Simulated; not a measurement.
**Single-point calculation of Rh**

Rh (Fm-3m, 1 atom in the cell), computed with DFT r2SCAN, scalar-relativistic, plane waves, PAW, no spin polarisation.

It belongs to a series of runs on one base structure; here: states of the whole zone by energy, transport at constant relaxation time.

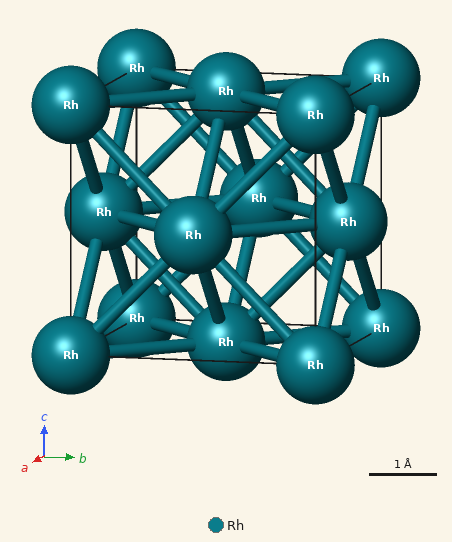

Fig. 1: The input geometry (ball-and-stick view of the cell 4 times as large as that of the calculation, set on its symmetry axes, seen slightly off an axis). An atom can appear more than once, as a periodic image.

Input file:
```yaml
crystal:
  lattice:
    - [0.0, 1.9, 1.9]
    - [1.9, 0.0, 1.9]
    - [1.9, 1.9, 0.0]
  atoms:
    - { symbol: Rh, position: [0.0, 0.0, 0.0] }
basis:
  ecutwfc: 500
  ecutrho_ratio: 4
kpoints:
  mp_grid: { grid: [16, 16, 16] }
hamiltonian:
  xc: r2scan
scf:
  occupations: { method: gaussian, width: 0.05 }
output:
  forces: true
  stress: true
  eigenvalues: true
  states_by_energy: { minimum_broadening: 0.025 }
```

Hardware: 4 threads of Arm Neoverse V1, 24 GiB of memory available, shared host.

Launched with:
```bash
dft run input.yaml --threads 4 --pin off --max-ram 9216MiB --backend cpu --events-out ev --progress --plain --runs-dir out
```

Output:
```
Engine: dft, aarch64-unknown-linux-gnu
Pseudopotentials: kind: paw
Pseudopotential: Rh, paw, valence charge 17, recommended cutoff 500 eV (meta_gga), Rh.paw
Functional definition: r2SCAN
  parameter k0 = 0.174
  parameter k1 = 0.065
  parameter a1 = 4.9479
  exchange = r2scan_x(k0 = k0, k1 = k1, a1 = a1)
  correlation = r2scan_c
Crystal: 1 atoms, lattice volume = 13.718 Å³
Basis set: ecut = 500 eV, 339 PW (Γ), exchange–correlation on 80×80×80 points (64 copies of the dense FFT grid, shifted against one another)
Bands: 13, of which v1, the nominal top of the filled ones, is band 9 counted from 1 (8 counted from 0)
Symmetry: 48 space group operations
Space group: Fm-3m (ITA 225), of the structure as read, at distance tolerance 2.4e-5 Å
k-points: 145 of 4096
Non-local potential: Rh, projectors of the file, l = 0: 3, l = 1: 2, l = 2: 2, l = 3: 1
PAW form: soft (Blöchl's): semilocal exchange-correlation on the pseudo side does not see the compensation charge
PAW frozen core: Rh, regenerated for the run's functional (the file was generated under x = pbe(κ = 0.804, μ = 0.2195149727645171), c = pbe(β = 0.06672455060314922))
PAW one-centre angular grid: Rh, 590 points (default); XC on 160 Gauss nodes
Initial density: superposition of atomic densities (neutral atoms: chi_scale 0, normalization atom), corrected by the library's trained network
Initial wavefunctions: pseudopotential atomic-orbital guess
Functional: x = r2scan, c = r2scan; τ floored in thin density (d = 2e-4 eV/Å³)
SCF iter   1: F=—  HF=-6415.261655 eV  |F-HF|=—  |Δ(HF+E_count)|=         —  Δρ=1.03e-2  dr2=4.09e-3  dr2_τ=9.83e-3  ethr=1.77e-3  ⟨swp⟩=5.5  Hψ=10711  notcnv=0
preconditioner: auto → none  [metal: Δε(μ)=0.021 eV  Ē_g=14.684 eV  σ=0.050 eV  W_gap=0.23  n_scr=0 (ndim 8)  ℏωp=30.1 eV  f_vac=0.000  D(μ)=1.79/eV (n_scr^D=26)]
SCF iter   2: F=—  HF=-6415.272976 eV  |F-HF|=—  |Δ(HF+E_count)|=   1.13e-2  Δρ=5.59e-3  dr2=1.25e-3  dr2_τ=2.05e-4  ethr=2.41e-5  ⟨swp⟩=2.0  Hψ=4261  notcnv=0  defer=77
SCF iter   3: F=—  HF=-6415.273323 eV  |F-HF|=—  |Δ(HF+E_count)|=   3.47e-4  Δρ=5.26e-4  dr2=2.33e-5  dr2_τ=8.58e-6  ethr=7.37e-6  ⟨swp⟩=2.6  Hψ=3065  notcnv=0  defer=77
SCF iter   4: F=—  HF=-6415.273342 eV  |F-HF|=—  |Δ(HF+E_count)|=   1.91e-5  Δρ=1.78e-4  dr2=2.32e-6  dr2_τ=5.77e-7  ethr=1.37e-7  ⟨swp⟩=2.1  Hψ=2673  notcnv=0  defer=77
SCF iter   5: F=—  HF=-6415.273343 eV  |F-HF|=—  |Δ(HF+E_count)|=   5.99e-7  Δρ=7.24e-5  dr2=4.12e-7  dr2_τ=5.90e-8  ethr=1.36e-8  ⟨swp⟩=2.8  Hψ=2947  notcnv=0  defer=77
SCF iter   6: F=-6415.273344 eV  HF=-6415.273344 eV  |F-HF|=1.58e-8  |Δ(HF+E_count)|=   7.38e-7  Δρ=1.00e-5  dr2=8.45e-9  dr2_τ=1.19e-9  ethr=5.88e-10  ⟨swp⟩=6.4  Hψ=9056  notcnv=0
SCF 1 converged in 6 iterations: F = -6415.273344 eV  dr2 = 8.45e-9
  greatest PAW one-centre occupation: 1.000 electrons in one spin orbital (limit 2), on the Rh atom at site 0 (counted from 0), in its partial waves of l = 0
NSCF: frozen V_eff on 8 k-points
SCF converged after 6 iterations
Free energy (F): -6415.273344 eV
Harris-Foulkes:  -6415.273344 eV  (|F-HF|=1.58e-8)
Internal energy: -6415.271093 eV  (E = F + TS)
E sigma→0 (E₀):  -6415.272218 eV
Entropy (-TS):   -0.002251 eV (-2.251 meV/atom)
Fermi energy:    22.242686 eV
--- Per-component energies (eV) ---
  E_band       = -101.482696
  E_kinetic    = 573.244731
  E_local      = -1561.426883  (includes V_loc(G=0)·N_el)
  E_nonlocal   = 355.355033
  E_hartree    = 549.497992
  E_xc         = -216.847738
  E_vxc        = -314.182190  (∫ρ·V_xc dr)
  E_paw        = -3604.212816  (= ΣΔE_a)
  E_vpaw       = -274.725766  (= ΣTr[D̂ρ^β])
  E_aug_tail   = 0.000687  (compensation charges beyond the density's cutoff)
  E_vtau       = 21.252962  (kinetic-family band-sum trace: ∫τ·v_τ [+ j·A + Jᵃ·Aᵃ] dr)
  E_ewald      = -2510.512139
  E_core_change = -0.369959  (= ΣΔE_core)
  E_smearing   = -0.002251  (= −TS)
  E_closure    = -0.000000  (closes the sum)
  Σ components = -6415.273344   (vs F -6415.273344, Δ=0.00e0)
--- Forces (eV/Å), atoms counted from 1 ---
  atom   1  Rh    -0.00000000     0.00000000     0.00000000
  max |Σ_I F_I| component: 6.98e-32 eV/Å
--- Stress (GPa, compression-positive) ---
        0.005418      -0.000000      -0.000000
        0.000000       0.005418       0.000000
        0.000000      -0.000000       0.005418
  P = ⅓ Tr σ = 0.0054 GPa (0.054 kbar)
--- Band table (eV; the first three rows and the last of 145) ---
  k-point 0: bands = ["-58.8763", "-25.5109", "-25.5109", "-25.5109", "14.1060", "19.0924", "19.0924", "19.0924", "21.1934", "21.1934", "38.7462", "44.3944", "44.3944"]
  k-point 1: bands = ["-58.8716", "-25.5416", "-25.5150", "-25.5150", "14.2704", "19.0199", "19.1565", "19.1565", "21.1583", "21.1583", "38.9800", "43.5717", "44.6308"]
  k-point 2: bands = ["-58.8582", "-25.6288", "-25.5268", "-25.5268", "14.7345", "18.8503", "19.3155", "19.3155", "21.0934", "21.0934", "39.5836", "41.8991", "45.3131"]
  k-point 144: bands = ["-58.7110", "-26.0251", "-26.0251", "-25.8057", "17.0622", "18.3374", "18.3374", "20.9894", "23.3253", "32.4044", "32.4044", "34.1598", "35.5638"]
```

Summary:

```tsv
quantity	value
outcome	converged
space group (tolerance 0.01 Å)	Fm-3m (225)
electrons treated	17
free energy	−6415.2733 eV
Fermi energy	22.243 eV
gap on the k-point mesh	none (metallic)
pressure	0.01 GPa
largest force (length of the vector)	under 0.001 eV/Å
wall time	62 s (CPU time 3.8 min)
peak memory	1.1 GiB
```
